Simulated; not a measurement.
# Geometry relaxation of GeH3SCl2F

The run: geometry relaxation of GeH3SCl2F. Method and program: RKS BHLYP-D4/def2-SVP.

The input holds or restrains some coordinates. It belongs to a series of runs on one base structure; here: pulled along the bonds that form and break, towards end B. Figures and captions count atoms from 1; the log counts them from 0 in places.

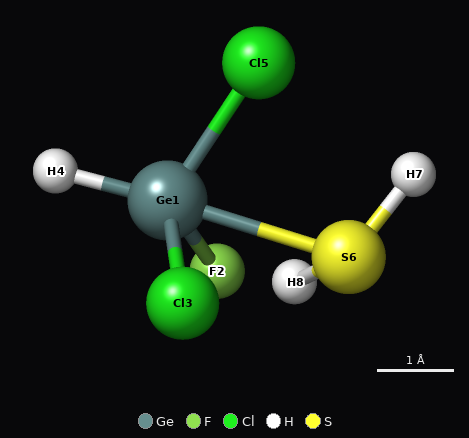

Fig. 1: The input geometry (ball-and-stick view, seen at a tilt; atoms are numbered from 1 in the order of the input). Sticks mark near contacts.

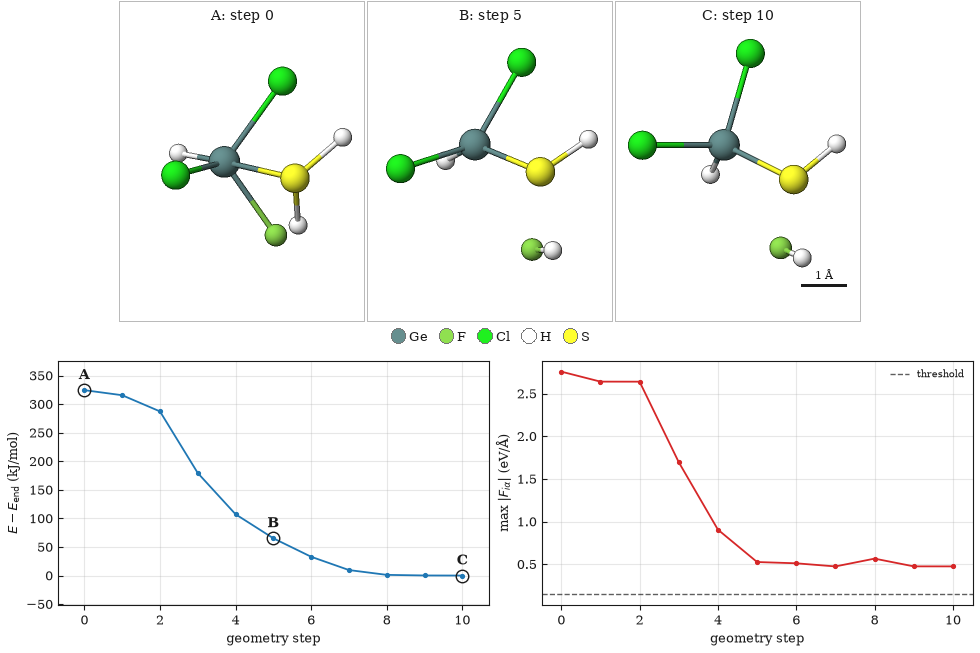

Fig. 2: Frames of the restrained relaxation (ball-and-stick view, seen at a tilt) above the curves, on which the letters mark them (the first geometry is step 0 here and step 1 in the log).

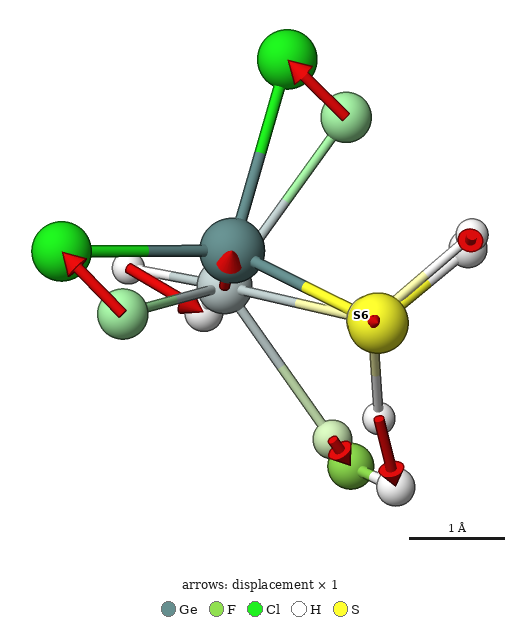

Fig. 3: Start (faint) and end (solid) with the displacements as red arrows, at true length (ball-and-stick view, seen at a tilt). The two geometries are laid on each other by the best rigid fit. H4 moves most after the best rigid fit: 1.04 Å. Largest moves by element: H 1.04 Å, Cl 0.94 Å, Ge 0.74 Å, F 0.41 Å, S 0.11 Å. Distances before and after: S6–H8 1.659 → 2.595 Å, Ge1–F2 2.030 → 2.896 Å, Ge1–S6 2.550 → 2.243 Å, F2–H8 1.202 → 0.918 Å. New bonds form: F2–H8 (1.20 → 0.92 Å). Bonds break: Ge1–F2 (2.03 → 2.90 Å). Among the angles that change: H4–Ge1–S6 176.6° → 123.1°, Cl3–Ge1–S6 67.2° → 104.0°, Cl5–Ge1–S6 72.8° → 104.7°. After 10 geometry steps the energy has fallen by 324.5 kJ/mol. Largest force component: 2.8 eV/Å at the start, 0.47 eV/Å at the end. (Atoms are counted from 1 in the order of the input.)

The input that produced these results follows, with the program's output.

**Input**
```yaml
crystal:
  periodic: [false, false, false]
  atoms:
    - { symbol: Ge, position_ang: [0.0, 0.0, 0.0] }
    - { symbol: F, position_ang: [0.0, 0.0, 2.03] }
    - { symbol: Cl, position_ang: [2.0935, 0.0, -0.7393] }
    - { symbol: H, position_ang: [-0.73, 1.2648, -0.5162] }
    - { symbol: Cl, position_ang: [-1.0456, -1.8115, -0.7393] }
    - { symbol: S, position_ang: [1.3309, -2.021, 0.8041] }
    - { symbol: H, position_ang: [0.5459, -3.1743, 0.6869] }
    - { symbol: H, position_ang: [0.6584, -0.9999, 1.926] }
basis:
  gaussian: { orbitals: def2-SVP }
hamiltonian:
  xc: { name: BHLYP }
  dispersion: d4
relax:
  f_tol: 0.15
  max_steps: 25
  restrain:
    - { distance: [0, 5], at: 2.25, k: 30.0 }
    - { distance: [7, 1], at: 0.92, k: 30.0 }
    - { distance: [0, 1], at: 2.88, k: 30.0 }
    - { distance: [7, 5], at: 2.6, k: 30.0 }
```

Launched with:
```bash
dft run input.yaml --threads 4 --pin off --max-ram 5120MiB --backend cpu --events-out ev --progress --plain --runs-dir out
```

**The program's output**
```
The last accepted step is kept in [file] (removed where the run ends without a failure and the disk answers)
Engine: dft, aarch64-unknown-linux-gnu
Functional definition: BHLYP
  parameter a = 0.5
  exchange = (1 - a)*b88_x + a*exact_x
  correlation = lyp_c
1161 factors; integrals over basis functions are off by at most 3.3e-4 eV
mean field evaluation 1: about -95139.2397 eV, gradient 3.5e1 eV
mean field evaluation 2: about -95138.7718 eV, gradient 4.2e1 eV
mean field evaluation 4: about -95141.9161 eV, gradient 1.4e0 eV
mean field evaluation 8: about -95141.9806 eV, gradient 3.9e-2 eV
mean field evaluation 16: about -95141.9806 eV, gradient 5.9e-5 eV
mean field -95141.98060596 eV, -3496.4032977183 hartree, gradient 5.9e-5 eV, S^2 0.000000; 0 other end points of the search recorded, 0 dependent functions left out
the calculation of the forces begins
reference -95141.98076549 eV, -3496.4033035808 hartree; 47, 47 occupied and 68, 68 virtual orbitals, 1161 factors
relax step   1: F+E_penalty+E_count = -95142.38292079 eV  Δ(F+E_penalty+E_count) = +0.000e0 eV  max|allowed force component| = 2.757e0 eV/Å  E_restraint = 26.64890345 eV  max|allowed force component, restraints' pulls added| = 2.323e1 eV/Å  Δτ_max = 0.0000 Å  (28 SCF iters, accepted)
  distance Ge 0 - S 5 = 2.5500 Å
  distance H 7 - F 1 = 1.2017 Å
  distance Ge 0 - F 1 = 2.0300 Å
  distance H 7 - S 5 = 1.6594 Å
these checks for a lower state are left out or cut short: starts, cluster_reference, orbital_swaps, neighbouring_geometries, increment
1161 factors; integrals over basis functions are off by at most 3.9e-4 eV
mean field -95142.07771949 eV, -3496.4068665747 hartree, gradient 1.4e-5 eV, S^2 0.000000; 0 other end points of the search recorded, 0 dependent functions left out
[... from here on the field's lines of each further geometry are left out, up to the last ...]
relax step   2: F+E_penalty+E_count = -95142.47457880 eV  Δ(F+E_penalty+E_count) = -9.166e-2 eV  max|allowed force component| = 2.640e0 eV/Å  E_restraint = 11.63210427 eV  max|allowed force component, restraints' pulls added| = 1.609e1 eV/Å  Δτ_max = 0.1951 Å  (37 SCF iters, accepted)
relax step   3: F+E_penalty+E_count = -95142.76809621 eV  Δ(F+E_penalty+E_count) = -2.935e-1 eV  max|allowed force component| = 2.640e0 eV/Å  E_restraint = 3.26292847 eV  max|allowed force component, restraints' pulls added| = 8.975e0 eV/Å  Δτ_max = 0.1948 Å  (33 SCF iters, accepted)
relax step   4: F+E_penalty+E_count = -95143.88559627 eV  Δ(F+E_penalty+E_count) = -1.118e0 eV  max|allowed force component| = 1.696e0 eV/Å  E_restraint = 0.16354019 eV  max|allowed force component, restraints' pulls added| = 1.696e0 eV/Å  Δτ_max = 0.1932 Å  (30 SCF iters, accepted)
relax step   5: F+E_penalty+E_count = -95144.63341017 eV  Δ(F+E_penalty+E_count) = -7.478e-1 eV  max|allowed force component| = 9.054e-1 eV/Å  E_restraint = 0.01162525 eV  max|allowed force component, restraints' pulls added| = 9.054e-1 eV/Å  Δτ_max = 0.1949 Å  (29 SCF iters, accepted)
relax step   6: F+E_penalty+E_count = -95145.06982580 eV  Δ(F+E_penalty+E_count) = -4.364e-1 eV  max|allowed force component| = 5.260e-1 eV/Å  E_restraint = 0.00290972 eV  max|allowed force component, restraints' pulls added| = 8.314e-1 eV/Å  Δτ_max = 0.1943 Å  (30 SCF iters, accepted)
relax step   7: F+E_penalty+E_count = -95145.40463818 eV  Δ(F+E_penalty+E_count) = -3.348e-1 eV  max|allowed force component| = 5.109e-1 eV/Å  E_restraint = 0.00248722 eV  max|allowed force component, restraints' pulls added| = 5.109e-1 eV/Å  Δτ_max = 0.1941 Å  (30 SCF iters, accepted)
relax step   8: F+E_penalty+E_count = -95145.64574601 eV  Δ(F+E_penalty+E_count) = -2.411e-1 eV  max|allowed force component| = 4.742e-1 eV/Å  E_restraint = 0.00290576 eV  max|allowed force component, restraints' pulls added| = 4.742e-1 eV/Å  Δτ_max = 0.1973 Å  (29 SCF iters, accepted)
relax step   9: F+E_penalty+E_count = -95145.73326023 eV  Δ(F+E_penalty+E_count) = -8.751e-2 eV  max|allowed force component| = 5.658e-1 eV/Å  E_restraint = 0.00399802 eV  max|allowed force component, restraints' pulls added| = 3.006e-1 eV/Å  Δτ_max = 0.1948 Å  (29 SCF iters, accepted)
relax step  10: F+E_penalty+E_count = -95145.74403732 eV  Δ(F+E_penalty+E_count) = -1.078e-2 eV  max|allowed force component| = 4.750e-1 eV/Å  E_restraint = 0.00540006 eV  max|allowed force component, restraints' pulls added| = 2.022e-1 eV/Å  Δτ_max = 0.0371 Å  (31 SCF iters, accepted)
the calculation of the forces begins
reference -95145.38436938 eV, -3496.5283837168 hartree; 47, 47 occupied and 68, 68 virtual orbitals, 1161 factors
relax step  11: F+E_penalty+E_count = -95145.74574616 eV  Δ(F+E_penalty+E_count) = -1.709e-3 eV  max|allowed force component| = 4.747e-1 eV/Å  E_restraint = 0.00486091 eV  max|allowed force component, restraints' pulls added| = 1.708e-2 eV/Å  Δτ_max = 0.0258 Å  (31 SCF iters, accepted)
  distance Ge 0 - S 5 = 2.2427 Å
  distance H 7 - F 1 = 0.9184 Å
  distance Ge 0 - F 1 = 2.8957 Å
  distance H 7 - S 5 = 2.5955 Å
1161 factors; integrals over basis functions are off by at most 6.5e-4 eV
mean field evaluation 96: about -95145.3841 eV, gradient 2.3e-1 eV
mean field -95145.38420535 eV, -3496.5283776890 hartree, gradient 7.3e-6 eV, S^2 0.000000; 1 other end points of the search recorded, 0 dependent functions left out
the calculation of the forces begins
reference -95145.38436938 eV, -3496.5283837168 hartree; 47, 47 occupied and 68, 68 virtual orbitals, 1161 factors
Total energy: -95145.74591018 eV, -3496.5416700963 hartree
Atom 0 at     0.341053    -0.521755    -0.374027 Å, force     0.187628    -0.241215    -0.329570 eV/Å
Atom 1 at    -0.105307     0.055192     2.428317 Å, force    -0.044031     0.052391     0.474698 eV/Å
Atom 2 at     1.884753     0.305913    -1.618319 Å, force     0.004155     0.001455    -0.006967 eV/Å
Atom 3 at    -0.393189     0.629702     0.258284 Å, force    -0.000186    -0.008323    -0.003572 eV/Å
Atom 4 at    -1.062523    -1.602641    -1.598757 Å, force    -0.017076     0.004268    -0.014571 eV/Å
Atom 5 at     1.392697    -2.104220     0.817342 Å, force    -0.149242     0.247154    -0.009278 eV/Å
Atom 6 at     0.319847    -2.910035     0.820642 Å, force    -0.000728    -0.008889     0.012498 eV/Å
Atom 7 at     0.475769    -0.594055     2.718719 Å, force     0.019481    -0.046840    -0.123238 eV/Å
Dipole moment:    -0.046833    -0.183033     0.479289 e Å
```

**Trajectory as extended XYZ (Å, eV, eV/Å), 11 frames, from step=1 to step=11**
```
8
Properties=species:S:1:pos:R:3:forces:R:3 step=1 energy=-95142.38292
Ge    0.0000    0.0000    0.0000    1.3117  -2.4757  -0.1646
F     0.0000    0.0000    2.0300   -0.2820   0.7052  -1.5427
Cl    2.0935    0.0000   -0.7393   -0.3598   2.7574  -1.0576
H    -0.7300    1.2648   -0.5162    0.1894  -0.3356   0.7662
Cl   -1.0456   -1.8115   -0.7393   -1.7114   1.5047  -0.9411
S     1.3309   -2.0210    0.8041    0.1079  -2.2029   2.6371
H     0.5459   -3.1743    0.6869    0.4507   1.2972   0.8628
H     0.6584   -0.9999    1.9260    0.2934  -1.2503  -0.5601
8
Properties=species:S:1:pos:R:3:forces:R:3 step=2 energy=-95142.47458
Ge    0.0584   -0.0933   -0.1282    0.7496  -1.6300   0.1706
F    -0.0008    0.0051    2.1821    1.2244  -1.8056  -1.0657
Cl    2.1058    0.0375   -0.7636    0.5421   2.6401  -1.4534
H    -0.7213    1.2497   -0.5046    0.6009  -1.0101   0.8499
Cl   -1.0769   -1.8052   -0.7611   -2.1712   0.7001  -1.4333
S     1.3683   -2.0781    0.6706   -0.0956  -1.1530   2.3701
H     0.5429   -3.1719    0.6956    0.1915   0.7135   0.4431
H     0.5767   -0.8857    2.0614   -1.0416   1.5450   0.1188
8
Properties=species:S:1:pos:R:3:forces:R:3 step=3 energy=-95142.76810
Ge    0.1171   -0.1914   -0.2476    0.0133  -0.5389   0.6741
F     0.0097   -0.0120    2.3250   -1.0439   1.6070  -0.0320
Cl    2.1247    0.0756   -0.7901    1.4329   2.5273  -1.7686
H    -0.7066    1.2254   -0.4902    0.9567  -1.6139   0.7599
Cl   -1.1154   -1.8044   -0.7886   -2.6396  -0.0465  -1.7936
S     1.3815   -2.1079    0.5572    0.1586  -0.7321   1.9898
H     0.5429   -3.1666    0.6974   -0.0239   0.4788   0.2642
H     0.4992   -0.7606    2.1890    1.1458  -1.6817  -0.0938
8
Properties=species:S:1:pos:R:3:forces:R:3 step=4 energy=-95143.88560
Ge    0.1922   -0.3368   -0.3264   -0.1757  -0.0228   0.3442
F    -0.0322    0.0513    2.4686   -0.4403   0.6142  -0.2246
Cl    2.1892    0.2099   -0.8936    0.4156   1.2884  -1.0706
H    -0.6353    1.1030   -0.4426    0.9594  -1.6959   0.6479
Cl   -1.2677   -1.7981   -0.9072   -1.2270   0.2033  -1.0866
S     1.4035   -2.1302    0.4880    0.0319  -0.0528   1.3389
H     0.5323   -3.1423    0.7071   -0.1624   0.4570   0.0241
H     0.4711   -0.6988    2.3582    0.5986  -0.7914   0.0267
8
Properties=species:S:1:pos:R:3:forces:R:3 step=5 energy=-95144.63341
Ge    0.2326   -0.4208   -0.3484    0.1020  -0.1027   0.0603
F    -0.0549    0.0756    2.4674    0.2125  -0.3587  -0.2357
Cl    2.1840    0.3104   -0.9977   -0.1367   0.4533  -0.6994
H    -0.5536    0.9485   -0.3564    0.4701  -0.9054   0.6055
Cl   -1.3531   -1.7566   -1.0172   -0.2009   0.2317  -0.6325
S     1.4302   -2.1259    0.5419   -0.3525   0.0814   0.8565
H     0.4929   -3.0884    0.7070   -0.0160   0.3957  -0.0161
H     0.4749   -0.6847    2.4556   -0.0786   0.2048   0.0613
8
Properties=species:S:1:pos:R:3:forces:R:3 step=6 energy=-95145.06983
Ge    0.2703   -0.4667   -0.3783    0.2661  -0.2054   0.0851
F    -0.0697    0.0763    2.4279    0.3677  -0.5245   0.0328
Cl    2.1563    0.3578   -1.1401   -0.4330  -0.0138  -0.4891
H    -0.5091    0.8422   -0.2000    0.2029  -0.3738   0.4743
Cl   -1.3440   -1.7291   -1.1443    0.2066   0.2229  -0.4980
S     1.4245   -2.1177    0.6211   -0.3587   0.1532   0.5260
H     0.4433   -3.0412    0.7191    0.0352   0.3098  -0.0149
H     0.4816   -0.6635    2.5468   -0.2869   0.4316  -0.1161
8
Properties=species:S:1:pos:R:3:forces:R:3 step=7 energy=-95145.40464
Ge    0.2984   -0.5039   -0.3749    0.2590  -0.0619  -0.1371
F    -0.0793    0.0879    2.4234    0.1785  -0.2592   0.1710
Cl    2.0893    0.3551   -1.2988   -0.5109  -0.1945  -0.2989
H    -0.4696    0.7645   -0.0266    0.1450  -0.2929   0.3423
Cl   -1.2871   -1.6985   -1.2964    0.4296   0.2442  -0.2702
S     1.4275   -2.1171    0.7026   -0.4913   0.1997   0.2706
H     0.4036   -2.9958    0.7244    0.1133   0.1771   0.0342
H     0.4703   -0.6341    2.5984   -0.1231   0.1874  -0.1118
8
Properties=species:S:1:pos:R:3:forces:R:3 step=8 energy=-95145.64575
Ge    0.3210   -0.5104   -0.3718    0.1387  -0.1200  -0.3631
F    -0.0876    0.0913    2.4235    0.0790  -0.1048   0.3433
Cl    2.0028    0.3309   -1.4744   -0.4742  -0.2160  -0.0250
H    -0.4376    0.7032    0.1381    0.1602  -0.2398   0.1068
Cl   -1.1899   -1.6512   -1.4545    0.3823   0.2422  -0.0650
S     1.4024   -2.1089    0.7714   -0.2572   0.2162   0.1444
H     0.3821   -2.9869    0.7566    0.0305   0.1502  -0.0098
H     0.4598   -0.6099    2.6633   -0.0593   0.0720  -0.1317
8
Properties=species:S:1:pos:R:3:forces:R:3 step=9 energy=-95145.73326
Ge    0.3414   -0.5354   -0.3568    0.1986  -0.0200  -0.5658
F    -0.0955    0.0841    2.4366    0.0384  -0.0490   0.5099
Cl    1.8852    0.2917   -1.6247   -0.1489  -0.0637   0.1188
H    -0.3971    0.6289    0.2696    0.0851  -0.1621  -0.0803
Cl   -1.0740   -1.6079   -1.6020    0.1661   0.0800   0.1806
S     1.4068   -2.1051    0.8423   -0.4365   0.2116  -0.1089
H     0.3278   -2.9061    0.7620    0.1472  -0.0403   0.0932
H     0.4584   -0.5920    2.7252   -0.0500   0.0435  -0.1475
8
Properties=species:S:1:pos:R:3:forces:R:3 step=10 energy=-95145.74404
Ge    0.3475   -0.5197   -0.3717    0.1570  -0.3033  -0.3285
F    -0.0899    0.0753    2.4296   -0.0435   0.0641   0.4750
Cl    1.8815    0.3153   -1.6219    0.0065  -0.0125   0.0134
H    -0.3970    0.6217    0.2618   -0.0053   0.0366   0.0044
Cl   -1.0526   -1.6136   -1.5887   -0.0359   0.0076  -0.0490
S     1.3803   -2.1110    0.8249    0.0587   0.3853   0.0068
H     0.3165   -2.9162    0.7958   -0.1639  -0.1223  -0.0023
H     0.4667   -0.5938    2.7225    0.0265  -0.0554  -0.1198
8
Properties=species:S:1:pos:R:3:forces:R:3 step=11 energy=-95145.74575
Ge    0.3411   -0.5218   -0.3740    0.1876  -0.2412  -0.3296
F    -0.1053    0.0552    2.4283   -0.0440   0.0524   0.4747
Cl    1.8848    0.3059   -1.6183    0.0042   0.0015  -0.0070
H    -0.3932    0.6297    0.2583   -0.0002  -0.0083  -0.0036
Cl   -1.0625   -1.6026   -1.5988   -0.0171   0.0043  -0.0146
S     1.3927   -2.1042    0.8173   -0.1492   0.2472  -0.0093
H     0.3198   -2.9100    0.8206   -0.0007  -0.0089   0.0125
H     0.4758   -0.5941    2.7187    0.0195  -0.0468  -0.1232
```

**Summary**

| quantity | value |
| --- | --- |
| outcome | converged under the restraints of the input |
| total energy | −95145.7459 eV |
| mean-field energy | −95145.3844 eV |
| largest force (length of the vector) at the end, held atoms and coordinates included | 0.480 eV/Å |
| hardware | 4 threads of Arm Neoverse V1, 24 GiB of memory available, shared host |
| wall time | 28 s (CPU time 1.7 min) |
| peak memory | 0.32 GiB |
